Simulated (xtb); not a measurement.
# GFN2-xTB run of BCl (SMILES [B]Cl)

What is the electronic atomisation energy of BCl at GFN2-xTB? 

Program for the calculation: xtb 6.7.1.

6 further runs of the same task are left out: 6 set aside as unsound or not needed.

**1. The structure to begin with**

BCl: 2 atoms, total charge 0, spin state singlet. As SMILES, `[B]Cl`. The coordinates come from a PBE0-D4/def2-TZVP relaxation.

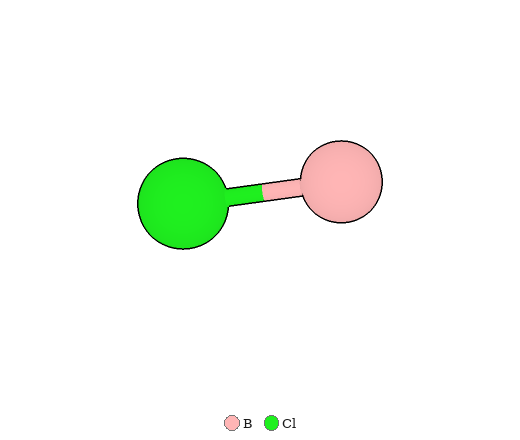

Viewed from a chosen angle; boron pink, chlorine green.

**2. Energy and forces at GFN2-xTB**

struc.xyz

```xyz
2
start
B      0.00000000     0.00000000    -0.06966000
Cl     0.00000000     0.00000000     1.64819000
```

Command:

```console
$ xtb struc.xyz --grad --gfn2 | tee run.log
```

Standard output:

```text
* xtb version 6.7.1
[...]
          :  # basis functions                  14          :
[...]
          :  # electrons                        10          :
[...]
          :  Hamiltonian                  GFN2-xTB          :
[...]
          :  net charge                          0          :
          :  unpaired electrons                  0          :
[...]
   *** convergence criteria satisfied after 10 iterations ***
[...]
         ::                     SUMMARY                     ::
         :::::::::::::::::::::::::::::::::::::::::::::::::::::
         :: total energy              -5.694293548529 Eh    ::
         :: gradient norm              0.088832979721 Eh/a0 ::
         :: HOMO-LUMO gap              2.477880942163 eV    ::
         ::.................................................::
         :: SCC energy                -5.701304425457 Eh    ::
         :: -> isotropic ES            0.003689166659 Eh    ::
         :: -> anisotropic ES         -0.004491897706 Eh    ::
         :: -> anisotropic XC         -0.012882652469 Eh    ::
         :: -> dispersion             -0.000586806528 Eh    ::
         :: repulsion energy           0.007010876929 Eh    ::
         :: add. restraining           0.000000000000 Eh    ::
         :: total charge              -0.000000000000 e     ::
         :::::::::::::::::::::::::::::::::::::::::::::::::::::
[...]
         5        2.0000           -0.3537378              -9.6257 (HOMO)
         6                         -0.2626774              -7.1478 (LUMO)
[...]
          | TOTAL ENERGY               -5.694293548529 Eh   |
          | GRADIENT NORM               0.088832979721 Eh/α |
          | HOMO-LUMO GAP               2.477880942163 eV   |
           -------------------------------------------------
[...]
```

Standard error:

```text
normal termination of xtb
```

Wall time 0.082 s (1 thread of AMD EPYC 7R43 (Zen 3), shared host).

**3. The B atom: the energy at GFN2-xTB**

struc.xyz

```xyz
1

B      0.000000     0.000000     0.000000
```

Run the same way, it converges to -0.95244 Eh (log not shown).

**4. The Cl atom: the energy at GFN2-xTB**

in.coord

```
$coord angs
     0.0000000     0.0000000     0.0000000  Cl
$end
```

Run the same way, it converges to -4.48253 Eh (log not shown).

**5. What came out**

Level: GFN2-xTB.

```
                                quantity         value
                  molecule: total energy   -5.69429 Eh
                 molecule: dipole moment        2.57 D
                   molecule: HOMO energy      -9.63 eV
                   molecule: LUMO energy      -7.15 eV
                 molecule: HOMO–LUMO gap       2.48 eV
             molecule: dispersion energy  -1.54 kJ/mol
      molecule: largest force on an atom    3.230 eV/Å
molecule: mean polarisability (D4 model)    31.8 bohr³
                    B atom: total energy   -0.95244 Eh
                   B atom: dipole moment        0.00 D
     B atom: HOMO energy (partly filled)      -7.42 eV
                     B atom: LUMO energy      -7.42 eV
  B atom: mean polarisability (D4 model)    22.1 bohr³
                   Cl atom: total energy   -4.48253 Eh
                  Cl atom: dipole moment        0.00 D
    Cl atom: HOMO energy (partly filled)     -12.67 eV
                    Cl atom: LUMO energy      -0.24 eV
 Cl atom: mean polarisability (D4 model)    14.7 bohr³
           electronic atomisation energy      7.057 eV
```

What this shows: The method runs without spin polarisation, so open shells lack the exchange term that lowers high spin: such energies come out too high. The largest force (molecule) is 3.23 eV/Å: the shape isn't a stationary point for this species at this level. Taking the molecule apart into free atoms costs 7.06 eV (681 kJ/mol), before zero-point energy and without spin-orbit coupling. Tight-binding and semi-empirical models aren't fitted to free atoms, so this value can be far from the true one.
